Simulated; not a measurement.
# CsW3: further runs on a relaxed guess

The task, for CsW3: see whether it has a gap, which orbitals make up the states near it and how charge is shared.

Program: an electronic-structure code. Level of theory: DFT PBE, scalar-relativistic, plane waves, PAW. These are calculated values, not measurements.

3 further runs of the same task are left out: 1 that didn't finish, 2 set aside as unsound or not needed.

## 1. The structure to begin with

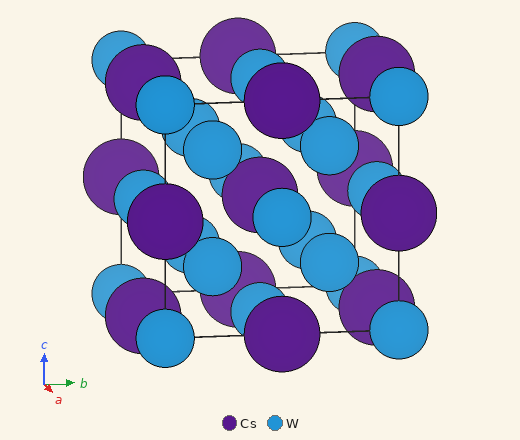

Start, viewed slightly off an axis; caesium purple, tungsten blue. Atoms on the faces are drawn again on the opposite ones. The cell drawn here is the conventional one.

Coordinates:

```
Cs W
1.0
     0.00000    3.35706    3.35706
     3.35706    0.00000    3.35706
     3.35706    3.35706    0.00000
Cs W
1 3
Direct
  0.50000 0.50000 0.50000
  0.25000 0.25000 0.25000
  0.75000 0.75000 0.75000
  0.00000 0.00000 0.00000
```

It is the end of an earlier relaxation with the same method, from a generated guess; it needn't be the stable form of this composition. At a tolerance of 0.05 Å it has space group Fm-3m (No. 225); it has 18.92 Å³/atom, an uncorrected energy of +2.13 eV/atom over the elements.

## 2. Electronic structure at the relaxed geometry

input.yaml

```yaml
crystal:
  lattice:
    - [0.0, 3.3570578658, 3.3570578658]
    - [3.3570578658, 0.0, 3.3570578658]
    - [3.3570578658, 3.3570578658, 0.0]
  atoms:
    - { symbol: Cs, position: [0.5, 0.5, 0.5] }
    - { symbol: W, position: [0.25, 0.25, 0.25] }
    - { symbol: W, position: [0.75, 0.75, 0.75] }
    - { symbol: W, position: [0.0, 0.0, 0.0] }
basis:
  ecutwfc: 420
kpoints:
  mp_grid: { grid: [12, 12, 12] }
  band_path:
    path:
      - [[0.0, 0.0, 0.0], [0.5, 0.0, 0.5], [0.625, 0.25, 0.625]]
      - [[0.375, 0.375, 0.75], [0.0, 0.0, 0.0], [0.5, 0.5, 0.5], [0.5, 0.25, 0.75], [0.5, 0.0, 0.5]]
    npoints: 14
hamiltonian:
  xc: pbe
scf:
  occupations: { method: gaussian, width: 0.1 }
  n_extra_bands: 10
output:
  forces: true
  stress: true
  eigenvalues: true
  populations: true
  dos: { projected: true, de: 0.02, nscf_kmesh: { grid: [15, 15, 15] } }
  bader: true
  write_density: true
  write_potential: true
  elf: true
  volumetric_format: npy
```

Started as:

```
> dft run input.yaml --threads 1 --pin off --max-ram 2048MiB --backend cpu --events-out ev --progress --plain --runs-dir out
```

The program printed:

```text
Warning: RAYON_NUM_THREADS=1 ignored (pool sized by the plan → 1); use --threads N
scf.n_extra_bands = 10 over 26 filled bands (N_el = 51.0): the run solves 36 bands
Engine: dft, aarch64-unknown-linux-gnu
Pseudopotentials: kind: paw
Pseudopotential: Cs, paw, valence charge 9, recommended cutoff 420 eV (normal), Cs.paw
Pseudopotential: W, paw, valence charge 14, recommended cutoff 420 eV (normal), W.paw
Functional definition: PBE
  parameter kappa = 0.804
  parameter beta = 0.06672455060314922
  exchange = pbe_x(kappa = kappa, mu = beta*pi^2/3)
  correlation = pbe_c(beta = beta)
Crystal: 4 atoms, lattice volume = 75.667 Å³
Basis set: ecut = 420 eV, 1459 PW (Γ), exchange–correlation on 64×64×64 points (8 copies of the dense FFT grid, shifted against one another)
Bands: 36, of which v1, the nominal top of the filled ones, is band 26 counted from 1 (25 counted from 0)
Symmetry: 48 space group operations
Space group: Fm-3m (ITA 225), of the structure as read, at distance tolerance 4.2e-5 Å
k-points: 72 of 1728
Non-local potential: Cs, projectors of the file, l = 0: 3, l = 1: 2, l = 2: 2, l = 3: 2
Non-local potential: W, projectors of the file, l = 0: 3, l = 1: 2, l = 2: 2, l = 3: 1
PAW form: soft (Blöchl's): semilocal exchange-correlation on the pseudo side does not see the compensation charge
PAW one-centre angular grid: Cs, 194 points (default); XC on 64 Gauss nodes
PAW one-centre angular grid: W, 590 points (default); XC on 64 Gauss nodes
Initial density: superposition of atomic densities (neutral atoms: chi_scale 0, normalization atom), corrected by the library's trained network
Initial wavefunctions: pseudopotential atomic-orbital guess
Functional: x = pbe(κ = 0.804, μ = 0.2195149727645171), c = pbe(β = 0.06672455060314922)
SCF iter   1: F=—  HF=-36816.774969 eV  |F-HF|=—  |Δ(HF+E_count)|=         —  Δρ=1.76e-2  dr2=3.68e-1  ethr=1.77e-3  ⟨swp⟩=5.9  Hψ=11495  notcnv=0  defer=1
preconditioner: auto → Kerker (q_TF=auto, 2.555 Å⁻¹)  [metal: Δε(μ)=0.004 eV  Ē_g=7.003 eV  σ=0.100 eV  W_gap=0.02  n_scr=14 (ndim 8)  ℏωp=21.3 eV  f_vac=0.000  D(μ)=4.32/eV (n_scr^D=50)]
SCF iter   2: F=—  HF=-36816.737880 eV  |F-HF|=—  |Δ(HF+E_count)|=   3.71e-2  Δρ=1.02e-2  dr2=1.26e-1  ethr=7.22e-4  ⟨swp⟩=1.0  Hψ=3168  notcnv=0  defer=5
SCF iter   3: F=—  HF=-36816.716825 eV  |F-HF|=—  |Δ(HF+E_count)|=   2.11e-2  Δρ=1.23e-3  dr2=1.30e-3  ethr=2.47e-4  ⟨swp⟩=2.0  Hψ=3635  notcnv=0  defer=5
SCF iter   4: F=—  HF=-36816.716577 eV  |F-HF|=—  |Δ(HF+E_count)|=   2.48e-4  Δρ=3.41e-4  dr2=2.21e-4  ethr=2.56e-6  ⟨swp⟩=2.8  Hψ=4464  notcnv=0  defer=5
SCF iter   5: F=—  HF=-36816.716514 eV  |F-HF|=—  |Δ(HF+E_count)|=   6.25e-5  Δρ=8.19e-5  dr2=1.03e-5  ethr=4.34e-7  ⟨swp⟩=2.0  Hψ=3220  notcnv=0  defer=5
SCF iter   6: F=—  HF=-36816.716520 eV  |F-HF|=—  |Δ(HF+E_count)|=   6.01e-6  Δρ=1.50e-5  dr2=1.44e-7  ethr=2.01e-8  ⟨swp⟩=2.0  Hψ=3323  notcnv=0  defer=5
SCF iter   7: F=-36816.716520 eV  HF=-36816.716520 eV  |F-HF|=1.31e-10  |Δ(HF+E_count)|=   2.36e-8  Δρ=1.58e-6  dr2=1.35e-9  ethr=1.96e-10  ⟨swp⟩=13.3  Hψ=16794  notcnv=0
SCF 1 converged in 7 iterations: F = -36816.716520 eV  dr2 = 1.35e-9
NSCF: frozen V_eff on 86 k-points
NSCF: frozen V_eff on 120 k-points
SCF converged after 7 iterations
Free energy (F): -36816.716520 eV
Harris-Foulkes:  -36816.716520 eV  (|F-HF|=1.31e-10)
Internal energy: -36816.696142 eV  (E = F + TS)
E sigma→0 (E₀):  -36816.706331 eV
Entropy (-TS):   -0.020378 eV (-5.095 meV/atom)
Fermi energy:    18.546864 eV
--- Per-component energies (eV) ---
  E_band       = -322.772007
  E_kinetic    = 1492.108982
  E_local      = -2322.674682  (includes V_loc(G=0)·N_el)
  E_nonlocal   = 38.119778
  E_hartree    = 853.757358
  E_xc         = -973.571740
  E_vxc        = -841.649339  (∫ρ·V_xc dr)
  E_paw        = -30755.102415  (= ΣΔE_a)
  E_vpaw       = -396.190734  (= ΣTr[D̂ρ^β])
  E_aug_tail   = -0.000187  (compensation charges beyond the density's cutoff)
  E_ewald      = -5149.333237
  E_smearing   = -0.020378  (= −TS)
  E_closure    = -0.000000  (closes the sum)
  Σ components = -36816.716520   (vs F -36816.716520, Δ=0.00e0)
--- Forces (eV/Å), atoms counted from 1 ---
  atom   1  Cs     0.00000000     0.00000000     0.00000000
  atom   2  W      0.00000000    -0.00000000     0.00000000
  atom   3  W      0.00000000     0.00000000    -0.00000000
  atom   4  W     -0.00000000     0.00000000     0.00000000
  max |Σ_I F_I| component: 4.63e-17 eV/Å
--- Stress (GPa, compression-positive) ---
        0.001119      -0.000000      -0.000000
        0.000000       0.001119      -0.000000
       -0.000000       0.000000       0.001119
  P = ⅓ Tr σ = 0.0011 GPa (0.011 kbar)
--- Band table (eV; the first three rows and the last of 72) ---
  k-point 0: bands = ["-55.2753", "-55.2471", "-55.1715", "-19.6091", "-19.6091", "-19.6091", "-19.5497", "-19.5497", "-19.5497", "-19.2402", "-19.2402", "-19.2402", "-3.5679", "8.8221", "8.8221", "8.8221", "12.6101", "14.5013", "14.5013", "16.7849", "16.7849", "16.7849", "18.7504", "18.7504", "18.7504", "19.1272", "19.1272", "19.1272", "20.8205", "20.8205", "21.2879", "21.2879", "23.0482", "25.1559", "25.1559", "25.1559"]
  k-point 1: bands = ["-55.2744", "-55.2473", "-55.1722", "-19.6227", "-19.6166", "-19.6166", "-19.5435", "-19.5435", "-19.5314", "-19.2458", "-19.2390", "-19.2390", "-3.5579", "8.7311", "8.8198", "8.8198", "12.8399", "14.5872", "14.5872", "16.5986", "16.7484", "16.7484", "18.3861", "18.6061", "18.6061", "19.2328", "19.2328", "19.5123", "20.7797", "20.7797", "21.3010", "21.3010", "23.1952", "24.3806", "24.9318", "24.9318"]
  k-point 2: bands = ["-55.2719", "-55.2479", "-55.1741", "-19.6408", "-19.6323", "-19.6323", "-19.5312", "-19.5312", "-19.5019", "-19.2597", "-19.2355", "-19.2355", "-3.5306", "8.5276", "8.8144", "8.8144", "13.4264", "14.8344", "14.8344", "16.1614", "16.6609", "16.6609", "18.0278", "18.3538", "18.3538", "19.3038", "19.3038", "19.8847", "20.7021", "20.7021", "21.3645", "21.3645", "22.6924", "24.1565", "24.5067", "24.5067"]
  k-point 71: bands = ["-55.2527", "-55.2527", "-55.1887", "-19.7584", "-19.6407", "-19.6407", "-19.5704", "-19.4369", "-19.4364", "-19.2592", "-19.2592", "-19.2111", "-3.3932", "8.4666", "8.4666", "8.8901", "14.1373", "15.2602", "15.2602", "16.7088", "16.7608", "17.0278", "17.0278", "18.2718", "18.4318", "18.4318", "18.6913", "18.8455", "20.8055", "20.8055", "21.2410", "21.8648", "22.3454", "23.2399", "23.2399", "25.5516"]
--- Löwdin populations: 4 sites ---
  site symbol       q [e]
     0     Cs      7.9250
     1      W     14.1943
     2      W     14.1943
     3      W     13.7871
  spilling = 0.017633 (of n_electrons = 51.000000)
--- Bader charges: 4 sites ---
  site symbol  charge [e]  shift [e]
     0     Cs      0.1102     0.0000
     1      W     -0.0514     0.0000
     2      W     -0.0513     0.0000
     3      W     -0.0076     0.0000
  estimated error of the sums over rays = 1.7e-3 e
```

It took 69 s on 1 thread of Arm Neoverse V2, shared host; peak memory 0.54 GiB.

Site by site:

```
atom  Löwdin electrons  Bader charge (e)  Bader volume (Å³)
 Cs1              7.93             +0.11               19.6
  W2             14.19             -0.05               18.7
  W3             14.19             -0.05               18.7
  W4             13.79             -0.01               18.6
```

The Löwdin counts miss 0.90 of the 51 electrons, which the atomic orbitals do not span, so they are no charges.

From bands.tsv, the levels nearest the Fermi level at the path's corners, in eV from the Fermi level:

| point | band 22 | band 23 | band 24 | band 25 | band 26 | band 27 | band 28 | band 29 |
| --- | --- | --- | --- | --- | --- | --- | --- | --- |
| Γ | -1.76 | 0.20 | 0.20 | 0.20 | 0.58 | 0.58 | 0.58 | 2.27 |
| X | -1.26 | -0.82 | -0.47 | -0.33 | -0.33 | 1.12 | 1.77 | 1.80 |
| U | -1.59 | -1.43 | -1.18 | -0.48 | 0.09 | 0.80 | 1.12 | 1.84 |
| K | -1.59 | -1.43 | -1.18 | -0.48 | 0.09 | 0.80 | 1.12 | 1.84 |
| Γ | -1.76 | 0.20 | 0.20 | 0.20 | 0.58 | 0.58 | 0.58 | 2.27 |
| L | -1.96 | -1.59 | -0.98 | -0.98 | -0.26 | -0.26 | 0.01 | 2.05 |
| W | -1.52 | -1.52 | -0.28 | -0.12 | -0.12 | 0.14 | 0.30 | 2.26 |
| X | -1.26 | -0.82 | -0.47 | -0.33 | -0.33 | 1.12 | 1.77 | 1.80 |

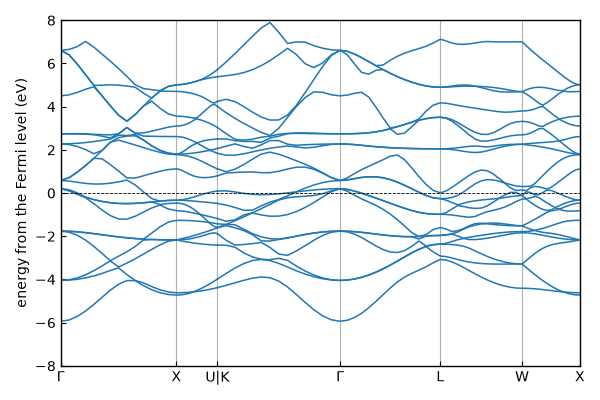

Bands along the path. Deeper bands lie below the window drawn.

States per cell in windows of 1 eV, from dos.tsv and pdos.tsv (zero at the Fermi level):

| from | to | total | W 6s | W 5d |
| --- | --- | --- | --- | --- |
| -8 | -7 | 0.00 | 0.00 | 0.00 |
| -7 | -6 | 0.00 | 0.00 | 0.00 |
| -6 | -5 | 0.07 | 0.03 | 0.00 |
| -5 | -4 | 1.46 | 0.54 | 0.69 |
| -4 | -3 | 2.99 | 0.60 | 2.07 |
| -3 | -2 | 4.80 | 0.33 | 4.02 |
| -2 | -1 | 4.72 | 0.30 | 3.93 |
| -1 | 0 | 4.97 | 0.24 | 3.99 |
| 0 | 1 | 3.16 | 0.09 | 2.69 |
| 1 | 2 | 2.81 | 0.11 | 2.39 |
| 2 | 3 | 6.50 | 0.29 | 5.52 |
| 3 | 4 | 2.77 | 0.53 | 1.63 |

The solved bands begin to run out at 4.7 eV, so nothing above is shown.

Below -8 eV lie 32 or so more states.

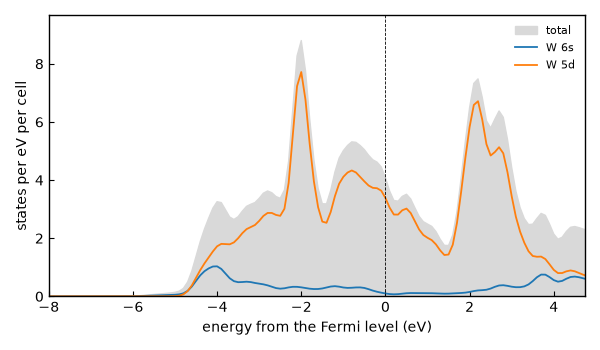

Total and projected density of states, smoothed over about 0.40 eV.

Axes a, b and c in the maps are those of this run's conventional cell (a, b, c = 6.714, 6.714, 6.714 Å).

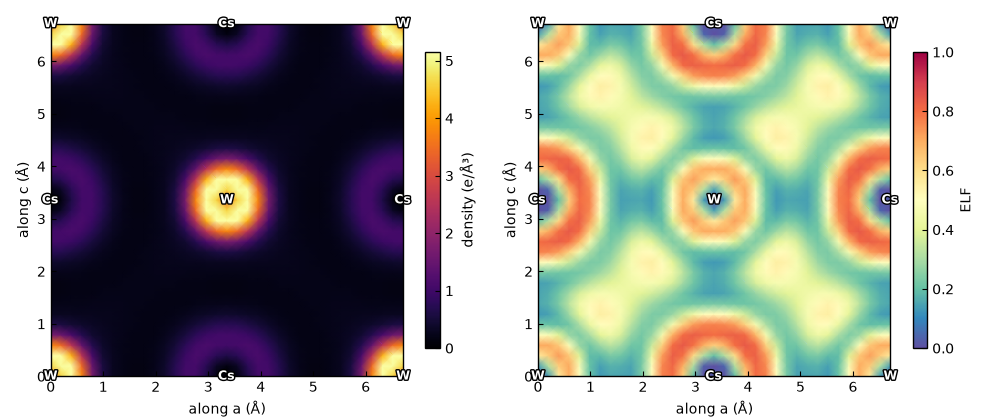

Density (left) and ELF (right) in a lattice plane of the grid's cell (edges 6.71 and 6.71 Å, at 0.000 of the third edge), which holds Cs and W. Only atoms in the plane are labelled. Both are smooth fields of the valence electrons: close to the nuclei they are not physical.

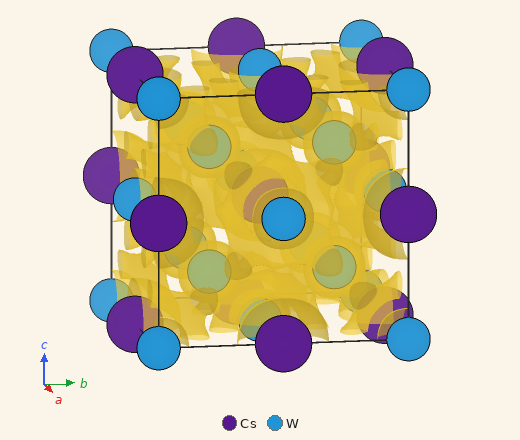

Surface of ELF = 0.46, drawn in one cell.

The highest ELF values outside the cores: 0.55 between the atoms, 1.7 Å from W; 0.52 on the W–W line, 1.5 Å from W.

## 3. Changing settings: xc lda, accuracy medium, ecutwfc left out

input.yaml

```yaml
crystal:
  lattice:
    - [0.0, 3.3570578658, 3.3570578658]
    - [3.3570578658, 0.0, 3.3570578658]
    - [3.3570578658, 3.3570578658, 0.0]
  atoms:
    - { symbol: Cs, position: [0.5, 0.5, 0.5] }
    - { symbol: W, position: [0.25, 0.25, 0.25] }
    - { symbol: W, position: [0.75, 0.75, 0.75] }
    - { symbol: W, position: [0.0, 0.0, 0.0] }
kpoints:
  mp_grid: { grid: [12, 12, 12] }
hamiltonian:
  xc: lda
scf:
  occupations: { method: gaussian, width: 0.1 }
output:
  forces: true
  eigenvalues: true
  stress: true
accuracy: medium
```

Started as:

```
> dft run input.yaml --threads 1 --pin off --max-ram 2048MiB --backend cpu --events-out ev --progress --plain --runs-dir out
```

The program printed (excerpt; [...] marks lines left out):

```text
Warning: RAYON_NUM_THREADS=1 ignored (pool sized by the plan → 1); use --threads N
[...]
Pseudopotentials: kind: paw
Pseudopotential: Cs, paw, valence charge 9, recommended cutoff 420 eV (normal), Cs.paw
Pseudopotential: W, paw, valence charge 14, recommended cutoff 420 eV (normal), W.paw
Functional definition: SPW92
[...]
Crystal: 4 atoms, lattice volume = 75.667 Å³
Basis set: ecut = 420 eV, 1459 PW (Γ)
Bands: 31, of which v1, the nominal top of the filled ones, is band 26 counted from 1 (25 counted from 0)
Symmetry: 48 space group operations
Space group: Fm-3m (ITA 225), of the structure as read, at distance tolerance 4.2e-5 Å
k-points: 72 of 1728
[...]
SCF iter   1: F=—  HF=-35886.490397 eV  |F-HF|=—  |Δ(HF+E_count)|=         —  Δρ=1.79e-2  dr2=3.70e-1  ethr=1.77e-3  ⟨swp⟩=5.5  Hψ=9487  notcnv=0
[...]
SCF iter   7: F=-35886.426436 eV  HF=-35886.426436 eV  |F-HF|=9.82e-10  |Δ(HF+E_count)|=   4.81e-9  Δρ=1.31e-6  dr2=1.56e-9  ethr=1.14e-10  ⟨swp⟩=3.0  Hψ=6992  notcnv=0
[...]
SCF converged after 7 iterations
Free energy (F): -35886.426436 eV
[...]
E sigma→0 (E₀):  -35886.416050 eV
Entropy (-TS):   -0.020773 eV (-5.193 meV/atom)
Fermi energy:    18.200520 eV
[...]
--- Forces (eV/Å), atoms counted from 1 ---
  atom   1  Cs     0.00000000    -0.00000000     0.00000000
  atom   2  W     -0.00000000     0.00000000     0.00000000
  atom   3  W      0.00000000     0.00000000     0.00000000
  atom   4  W     -0.00000000     0.00000000     0.00000000
[...]
--- Stress (GPa, compression-positive) ---
       -9.850810       0.000000       0.000000
       -0.000000      -9.850810       0.000000
       -0.000000      -0.000000      -9.850810
  P = ⅓ Tr σ = -9.8508 GPa (-98.508 kbar)
--- Band table (eV; the first three rows and the last of 72) ---
[...]
```

Run time: 9.6 s. Hardware: 1 thread of Arm Neoverse V2, shared host; peak memory 0.47 GiB.

```
    run     ending   energy change  pressure (GPa)  gap (eV)  force (eV/Å)  cycles   time
 step 2  converged               -             0.0      0.00          0.00       7   69 s
variant  converged  not comparable            -9.9      0.00          0.00       7  9.6 s
```

A change of functional puts the total energy on another scale; the pressure goes from 0.0 to -9.9 GPa. The accuracy level changed too.

## 4. Summary of results

| quantity | value |
| --- | --- |
| gap | none (metal) |
| states at the Fermi level | 3.81 per eV per cell |
| Bader charges | Cs +0.11, W -0.05 to -0.01 e |

There is no gap at this level. Of the projected weight within 0.25 eV of the Fermi level, the largest part is W 5d (88 %). Charge transfer between the atoms is small (Bader charges up to 0.1 e). Spin-orbit coupling is left out, which matters for the bands of W.
